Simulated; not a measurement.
# BaTiO3 (model cell, started as cubic perovskite with Ti in the octahedra): a soft mode frozen in, part 2 of 3

Wanted: the energy along a soft mode of BaTiO3 (model cell, started as cubic perovskite with Ti in the octahedra) and the structure at the end.

DFT PBEsol, scalar-relativistic, plane waves, PAW; PAW set soft_1.

So far, highest frequency on the path or at a solved wavevector (cm⁻¹): step 2 (the dispersion) 749. Also lowest frequency on the path (cm⁻¹): step 2 -188.

**5. Energy along the mode, all amplitudes (two of the runs are shown above)**

An imaginary frequency means negative curvature, so the energy should fall and then rise again as anharmonic terms take over.

This step gave:

| Quantity | Value |
| --- | --- |
| depth at the lowest point sampled | 2.885 meV/atom |
| largest atomic shift at that point | 0.08 Å |

The energy from the parent by largest atomic shift:

```
largest atomic shift (Å)  energy from the parent (meV/atom)
                  0.0000                                  0
                  0.0400                              -1.53
                  0.0800                              -2.88
                  0.1400                               13.2
```

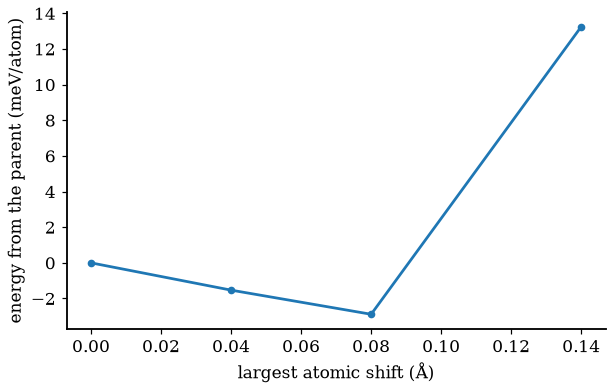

Energy from the parent, plotted against largest atomic shift.

Displacement at unit largest shift by atom:

```
atom  x (Å)  y (Å)  z (Å)  size
 Ba1   0.01  -0.01  -0.01  0.01
 Ti2   0.53  -0.53  -0.53  0.92
  O3  -0.43   0.43   0.80  1.00
  O4  -0.43   0.80   0.43  1.00
  O5  -0.80   0.43   0.43  1.00
```

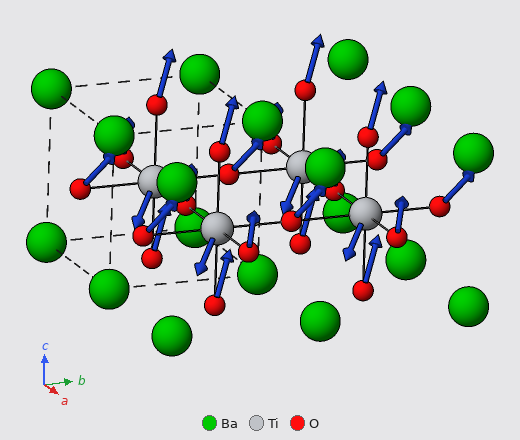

Displacement at unit largest shift as arrows, the longest 1.00 Å. 2×2×1 cells are drawn. Some periodic images of atoms are drawn too.

The lowest of the steps tried is at 0.08 Å, 2.88 meV/atom below the parent; the bottom of the well need not coincide with a step.

**6. Relaxing from the distorted cell**

Starting from the lowest point found, all atoms and the cell are let go, so that strain and other modes of the same symmetry can join in.

File input.yaml:

```yaml
crystal:
  lattice:
    - [3.9701498195, 0.0, 0.0]
    - [0.0, 3.9701498195, 0.0]
    - [0.0, 0.0, 3.9701498195]
  atoms:
    - { symbol: Ba, position: [0.0001635357, -0.0001635357, -0.0001635357] }
    - { symbol: Ti, position: [0.5106655925, 0.4893344075, 0.4893344075] }
    - { symbol: O, position: [0.4913483074, 0.5086516926, 0.016010433] }
    - { symbol: O, position: [0.4913483074, 0.016010433, 0.5086516926] }
    - { symbol: O, position: [-0.016010433, 0.5086516926, 0.5086516926] }
kpoints:
  mp_grid: { grid: [8, 8, 8] }
hamiltonian:
  xc: pbesol
  pseudopotentials: { kind: paw, paw: { folder: soft_1 }, xc_functional: pbe }
scf:
  occupations: { method: fixed }
output:
  forces: true
  stress: true
  eigenvalues: true
  write_density: true
  write_potential: true
  elf: true
  volumetric_format: npy
relax:
  adjacent_minimum: "off"
  f_tol: 0.002
  max_steps: 120
  cell: { stress_tol: 0.03 }
```

The run is started by

```console
$ dft run input.yaml --threads 4 --pin off --max-ram 16384MiB --backend cpu --events-out ev --progress --plain --runs-dir out
```

Numbers of over 12 decimals in the logs are rounded to 6 here.

The log of the run:

```text
[...]
Crystal: 5 atoms, lattice volume = 62.578 Å³
Basis set: ecut = 420 eV, 1237 PW (Γ), exchange–correlation on 54×54×54 points (8 copies of the dense FFT grid, shifted against one another)
Bands: 25, of which v1, the nominal top of the filled ones, is band 20 counted from 1 (19 counted from 0)
Symmetry: 6 space group operations
[...]
k-points: 65 of 512 (time reversal used)
[...]
SCF iter   1: F=—  HF=-10028.043870 eV  |F-HF|=—  |Δ(HF+E_count)|=         —  Δρ=5.54e-2  dr2=1.92e0  ethr=3.10e-3  ⟨swp⟩=4.8  Hψ=6324  notcnv=0  defer=131
[...]
SCF iter   9: F=-10027.636883 eV  HF=-10027.636883 eV  |F-HF|=3.04e-9  |Δ(HF+E_count)|=   9.14e-9  Δρ=2.60e-6  dr2=5.55e-9  ethr=2.50e-10  ⟨swp⟩=7.0  Hψ=8680  notcnv=0
SCF 1 converged in 9 iterations: F = -10027.636883 eV  dr2 = 5.55e-9
[...]
relax step   1: F+E_penalty+E_count = -10027.63688309 eV  Δ(F+E_penalty+E_count) = +0.000e0 eV  max|allowed force component| = 1.010e-1 eV/Å  Δτ_max = 0.0000 Å  P = +2.193 GPa  Ω = 62.578 Å³  (9 SCF iters, dr2 threshold 1.00e-7 eV, accepted)
Crystal: 5 atoms, lattice volume = 63.344 Å³
[...]
iter 1 solved again at ethr=3.39e-6 eV; its pass at ethr=3.10e-3 eV (dr2=1.36e-3 eV) is discarded
[...]
SCF iter   6: F=-10027.640644 eV  HF=-10027.640644 eV  |F-HF|=3.47e-9  |Δ(HF+E_count)|=   1.01e-7  Δρ=3.26e-6  dr2=5.61e-9  ethr=1.25e-9  ⟨swp⟩=13.0  Hψ=13296  notcnv=0
SCF 2 converged in 6 iterations: F = -10027.640644 eV  dr2 = 5.61e-9
relax step   2: F+E_penalty+E_count = -10027.64064376 eV  Δ(F+E_penalty+E_count) = -3.761e-3 eV  max|allowed force component| = 4.878e-2 eV/Å  Δτ_max = 0.0091 Å  P = -0.040 GPa  Ω = 63.344 Å³  energy of the carried Pulay correction = -2.092e-3 eV  (6 SCF iters, dr2 threshold 5.00e-7 eV, accepted)
Crystal: 5 atoms, lattice volume = 63.388 Å³
[...]
SCF iter   5: F=-10027.640731 eV  HF=-10027.640731 eV  |F-HF|=1.75e-8  |Δ(HF+E_count)|=   8.42e-8  Δρ=1.01e-5  dr2=3.47e-8  ethr=1.25e-9  ⟨swp⟩=12.7  Hψ=13460  notcnv=0
SCF 3 converged in 5 iterations: F = -10027.640731 eV  dr2 = 3.47e-8
relax step   3: F+E_penalty+E_count = -10027.64073077 eV  Δ(F+E_penalty+E_count) = -8.702e-5 eV  max|allowed force component| = 4.258e-2 eV/Å  Δτ_max = 0.0061 Å  P = -0.196 GPa  Ω = 63.388 Å³  energy of the carried Pulay correction = -2.211e-3 eV  (5 SCF iters, dr2 threshold 5.00e-7 eV, accepted)
[... from here on, the SCF cycles and remarks between the steps are left out ...]
relax step   4: F+E_penalty+E_count = -10027.64109320 eV  Δ(F+E_penalty+E_count) = -3.624e-4 eV  max|allowed force component| = 2.902e-2 eV/Å  Δτ_max = 0.0035 Å  P = -0.054 GPa  Ω = 63.351 Å³  energy of the carried Pulay correction = -2.111e-3 eV  (4 SCF iters, dr2 threshold 3.11e-7 eV, accepted)
relax step   5: F+E_penalty+E_count = -10027.64054766 eV  Δ(F+E_penalty+E_count) = +5.455e-4 eV  max|allowed force component| = 3.853e-2 eV/Å  Δτ_max = 0.0157 Å  P = +0.087 GPa  Ω = 63.531 Å³  energy of the carried Pulay correction = -2.600e-3 eV  (6 SCF iters, dr2 threshold 5.26e-8 eV, rejected (line search))
relax step   6: F+E_penalty+E_count = -10027.64115909 eV  Δ(F+E_penalty+E_count) = -6.589e-5 eV  max|allowed force component| = 3.814e-3 eV/Å  Δτ_max = 0.0074 Å  P = -0.029 GPa  Ω = 63.457 Å³  energy of the carried Pulay correction = -2.399e-3 eV  (8 SCF iters, accepted)
relax step   7: F+E_penalty+E_count = -10027.64116912 eV  Δ(F+E_penalty+E_count) = -1.003e-5 eV  max|allowed force component| = 3.394e-4 eV/Å  Δτ_max = 0.0010 Å  P = -0.004 GPa  Ω = 63.457 Å³  energy of the carried Pulay correction = -2.400e-3 eV  (5 SCF iters, dr2 threshold 3.47e-9 eV, accepted)
relax step   8: F+E_penalty+E_count = -10027.64392609 eV  Δ(F+E_penalty+E_count) = -2.757e-3 eV  max|allowed force component| = 3.902e-4 eV/Å  Δτ_max = 0.0000 Å  P = +0.057 GPa  Ω = 63.457 Å³  stress off target by 6.95e-2 GPa  SCF on the basis re-selected at this cell (its energy is not comparable with the rows above)  (7 SCF iters)
relax step   9: F+E_penalty+E_count = -10027.64375420 eV  Δ(F+E_penalty+E_count) = +1.719e-4 eV  max|allowed force component| = 3.454e-3 eV/Å  Δτ_max = 0.0007 Å  P = -0.084 GPa  Ω = 63.521 Å³  energy of the carried Pulay correction = -1.678e-4 eV  (5 SCF iters, dr2 threshold 1.21e-8 eV, rejected (line search))
relax step  10: F+E_penalty+E_count = -10027.64385379 eV  Δ(F+E_penalty+E_count) = +7.230e-5 eV  max|allowed force component| = 7.994e-5 eV/Å  Δτ_max = 0.0006 Å  P = +0.001 GPa  Ω = 63.487 Å³  energy of the carried Pulay correction = -7.807e-5 eV  (7 SCF iters, accepted)
[...]
SCF iter   7: F=-10027.643948 eV  HF=-10027.643948 eV  |F-HF|=5.46e-12  |Δ(HF+E_count)|=  1.82e-12  Δρ=1.61e-7  dr2=9.24e-12  ethr=1.00e-12  ⟨swp⟩=10.7  Hψ=8901  notcnv=0
SCF 11 converged in 7 iterations: F = -10027.643948 eV  dr2 = 9.24e-12
relax step  11: F+E_penalty+E_count = -10027.64394768 eV  Δ(F+E_penalty+E_count) = -9.389e-5 eV  max|allowed force component| = 8.336e-5 eV/Å  Δτ_max = 0.0000 Å  P = +0.002 GPa  Ω = 63.487 Å³  stress off target by 3.00e-3 GPa  SCF on the basis re-selected at this cell (its energy is not comparable with the rows above)  (7 SCF iters)
[...]
SCF converged after 7 iterations
Free energy (F): -10027.643948 eV
[...]
Internal energy: -10027.643948 eV  (E = F + TS)
E sigma→0 (E₀):  -10027.643948 eV
Fermi energy:    10.220191 eV
[...]
--- Forces (eV/Å), atoms counted from 1 ---
  atom   1  Ba    -0.00002726     0.00002726     0.00002726
  atom   2  Ti     0.00008341    -0.00008341    -0.00008341
  atom   3  O     -0.00002300     0.00002300     0.00000989
  atom   4  O     -0.00002300     0.00000989     0.00002300
  atom   5  O     -0.00000989     0.00002300     0.00002300
  max |Σ_I F_I| component: 2.52e-7 eV/Å
--- Stress (GPa, compression-positive) ---
        0.001760      -0.000619      -0.000619
       -0.000619       0.001760       0.000619
       -0.000619       0.000619       0.001760
  P = ⅓ Tr σ = 0.0018 GPa (0.018 kbar)
--- Band table (eV; the first three rows and the last of 65) ---
  k-point 0: bands = [... 16 lower, 9.0979, 9.7850, 9.9125, 9.9125, 12.5393, 12.5393, 12.6891, 14.7790, ... 1 higher]
  k-point 1: bands = [... 16 lower, 8.9923, 9.5032, 9.8332, 9.8645, 12.5729, 12.7979, 12.8184, 14.7774, ... 1 higher]
  k-point 2: bands = [... 16 lower, 8.7360, 9.0201, 9.6186, 9.6604, 12.6319, 13.2916, 13.3717, 14.7720, ... 1 higher]
  k-point 64: bands = [... 16 lower, 7.9378, 10.2030, 10.2030, 10.2202, 14.6348, 14.7611, 14.7611, 16.9241, ... 1 higher]
--- Relaxed structure (9 steps of the walk, 7 accepted, 2 SCFs on fresh bases) ---
  F+E_penalty+E_count = -10027.64394768 eV   max|allowed force component| = 8.336e-5 eV/Å   (the final SCF, on the basis selected at the relaxed cell)
  cell:  # Å, volume = 63.4868 Å³
    - [3.989286, -0.0046271, -0.0046271]
    - [-0.0046271, 3.989286, 0.0046271]
    - [-0.0046271, 0.0046271, 3.989286]
  atoms:
    - { symbol: Ba, position: [0.00173641, -0.00173641, -0.00173641] }
    - { symbol: Ti, position: [0.512731, 0.487269, 0.487269] }
    - { symbol: O, position: [0.489767, 0.510233, 0.016485] }
    - { symbol: O, position: [0.489767, 0.016485, 0.510233] }
    - { symbol: O, position: [-0.016485, 0.510233, 0.510233] }
```

The job ended after 44 s (4 threads of Arm Neoverse V1, shared host; peak memory 0.49 GiB; 2.8 min of CPU time).

Step by step:

```
step  energy less that of the first step (eV)  largest force component (eV/Å)  pressure (GPa)  volume (Å³)
   1                                   0.0000                          0.1010            2.19        62.58
   2                                  -0.0038                          0.0488           -0.04        63.34
   3                                  -0.0038                          0.0426           -0.20        63.39
   4                                  -0.0042                          0.0290           -0.05        63.35
   5                                  -0.0037                          0.0385            0.09        63.53
   6                                  -0.0043                          0.0038           -0.03        63.46
   7                                  -0.0043                          0.0003            0.00        63.46
  8*                                  -0.0070                          0.0004            0.06        63.46
   9                                  -0.0069                          0.0035           -0.08        63.52
  10                                  -0.0070                          0.0001            0.00        63.49
 11*                                  -0.0071                          0.0001            0.00        63.49
```

Relaxation steps marked * repeat the geometry before them on a plane-wave basis chosen anew for their cell, so energy and pressure can jump there. Relaxation steps 5, 9 were tried and not accepted.

The run keeps the 6 symmetry operations that it works with, so distortions that break them were not tested.

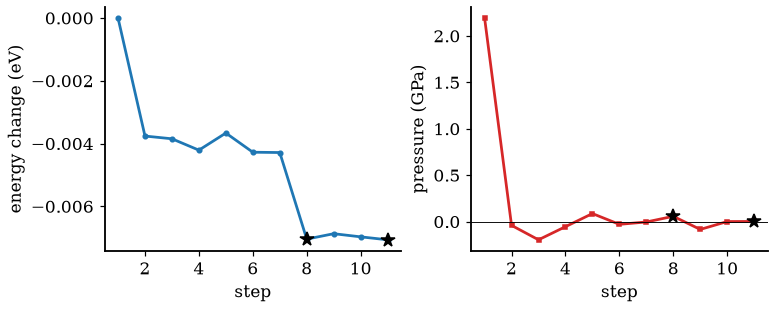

Energy and pressure along the relaxation. Stars mark steps on a basis chosen anew.

```
conventional cell, symmetrised  before  after  change
                         a (Å)   5.615  5.635  +0.4 %
                         b (Å)   5.615  5.635  +0.4 %
                         c (Å)   6.877  6.926  +0.7 %
              volume (Å³/atom)   12.52  12.70  +1.5 %
```

The atoms that moved most (Å, as changes of fractional coordinates times the final cell):

```
atom      dx      dy      dz  length
 Ti2   0.008  -0.008  -0.008   0.014
 Ba1   0.006  -0.006  -0.006   0.011
  O4  -0.006   0.002   0.006   0.009
  O5  -0.002   0.006   0.006   0.009
  O3  -0.006   0.006   0.002   0.009
```

The relaxed structure:

```cif
data_structure
_symmetry_space_group_name_H-M 'P 1'
_symmetry_Int_Tables_number 1
_cell_length_a 3.9893
_cell_length_b 3.9893
_cell_length_c 3.9893
_cell_angle_alpha 89.867
_cell_angle_beta 90.133
_cell_angle_gamma 90.133
_cell_volume 63.49
loop_
_atom_site_label
_atom_site_type_symbol
_atom_site_fract_x
_atom_site_fract_y
_atom_site_fract_z
_atom_site_occupancy
Ba1 Ba 0.00174 0.99826 0.99826 1
Ti2 Ti 0.51273 0.48727 0.48727 1
O3 O 0.48977 0.51023 0.01649 1
O4 O 0.48977 0.01649 0.51023 1
O5 O 0.98351 0.51023 0.51023 1
```

This step gave:

- pressure: 0.001760 GPa
- gap on the k-mesh: 2.319 eV
- volume per atom: 12.70 Å³

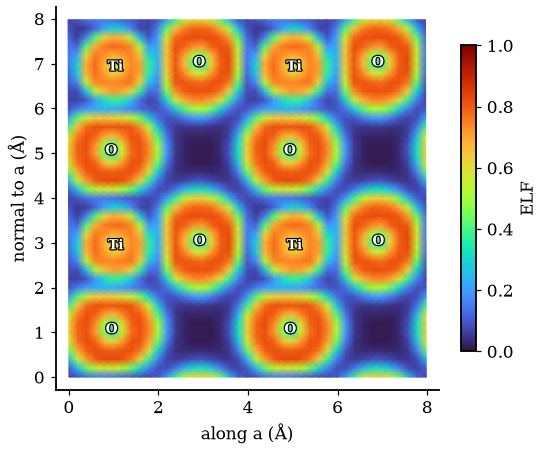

ELF in the ac plane at fractional y = 0.487, with atoms of Ti and O within 0.2 Å of it. It is the smooth field of the valence electrons, not physical close to the nuclei. The map starts off the cell's origin, so that atoms lie inside it.

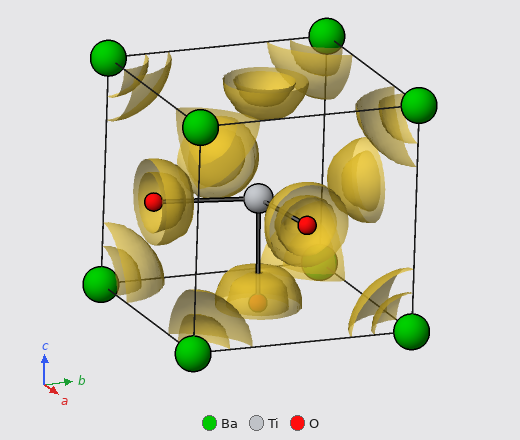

Surface of ELF = 0.8.

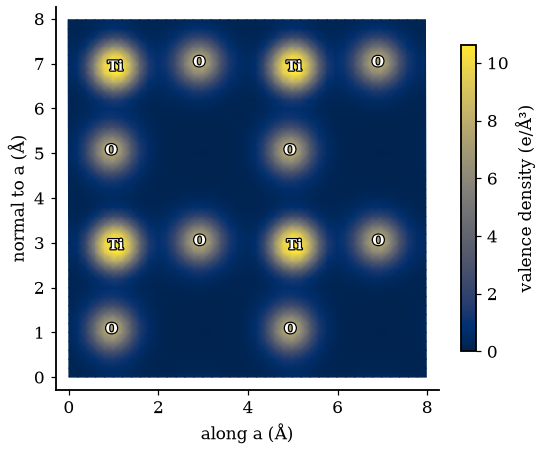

Valence density in the ac plane at fractional y = 0.487, with atoms of Ti and O within 0.2 Å of it. It is the smooth field of the valence electrons, not physical close to the nuclei. The map starts off the cell's origin, so that atoms lie inside it.

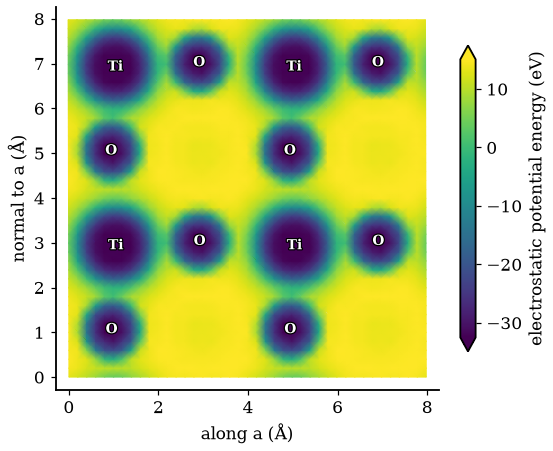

Electrostatic potential energy in the ac plane at fractional y = 0.487, with atoms of Ti and O within 0.2 Å of it. With pseudopotentials it is smooth inside the atoms' cores, unlike the true potential. The map starts off the cell's origin, so that atoms lie inside it.

The distorted start has space group R3m; the relaxation ends in R3m.

**7. The new phase in its own primitive cell**

The relaxed structure is symmetrised, reduced to its primitive cell and relaxed tightly, as its phonons need.

File input.yaml:

```yaml
crystal:
  lattice:
    - [2.8175791304, 1.6267300694, 2.3085580955]
    - [-2.8175791304, 1.6267300694, 2.3085580955]
    - [0.0, -3.2534601388, 2.3085580955]
  atoms:
    - { symbol: Ba, position: [0.0017364145, 0.0017364145, 0.0017364145] }
    - { symbol: Ti, position: [0.512730808, 0.512730808, 0.512730808] }
    - { symbol: O, position: [0.4897667108, 0.9835146659, 0.4897667108] }
    - { symbol: O, position: [0.9835146659, 0.4897667108, 0.4897667108] }
    - { symbol: O, position: [0.4897667108, 0.4897667108, 0.9835146659] }
kpoints:
  mp_grid: { grid: [6, 6, 6] }
hamiltonian:
  xc: pbesol
  pseudopotentials: { kind: paw, paw: { folder: soft_1 }, xc_functional: pbe }
scf:
  occupations: { method: fixed }
output:
  forces: true
  stress: true
  eigenvalues: true
relax:
  adjacent_minimum: "off"
  f_tol: 0.001
  max_steps: 60
  cell: { stress_tol: 0.01 }
```

The log of the run:

```text
[...]
Crystal: 5 atoms, lattice volume = 63.487 Å³
Basis set: ecut = 420 eV, 1237 PW (Γ), exchange–correlation on 54×54×54 points (8 copies of the dense FFT grid, shifted against one another)
Bands: 25, of which v1, the nominal top of the filled ones, is band 20 counted from 1 (19 counted from 0)
Symmetry: 6 space group operations
[...]
k-points: 32 of 216 (time reversal used)
[...]
cell:  # Å, volume = 63.4863 Å³
    - [2.817526, 1.626700, 2.308623]
    - [-2.817526, 1.626700, 2.308623]
    - [0, -3.253399, 2.308623]
  atoms:
    - { symbol: Ba, position: [0.00172764, 0.00172764, 0.00172764] }
    - { symbol: Ti, position: [0.512746, 0.512746, 0.512746] }
    - { symbol: O, position: [0.489756, 0.983530, 0.489756] }
    - { symbol: O, position: [0.983530, 0.489756, 0.489756] }
    - { symbol: O, position: [0.489756, 0.489756, 0.983530] }
[key lines of the parts left out:]
SCF converged after 7 iterations
Free energy (F): -10027.644009 eV
Fermi energy:    10.220125 eV
P = ⅓ Tr σ = 0.0010 GPa (0.010 kbar)
```

Elapsed: 6.1 s, on 4 threads; peak memory 0.44 GiB.

Little changed from the start: no atom moved by 0.005 Å and no cell edge by 0.1 %.

This step gave:

```yaml
pressure: 9.72e-4 GPa
gap_on_the_k_mesh: 2.320 eV
direct_gap_on_mesh: 2.627 eV
```

The largest force component left is 0.97 meV/Å and the pressure is 0.001 GPa, within the tolerances set. The cell now holds 12.70 Å³/atom.

[end of part 2 of 3]

[Logs are printed without paths, hosts, clocks, repeated set-up lines and the standing remarks that a program may print on its own settings, such as how far it seeks lower states.]

[Hosts, paths, dates, database ids (printed as entryN), source tags and the programs' standing remarks are cut or masked in the printed files.]
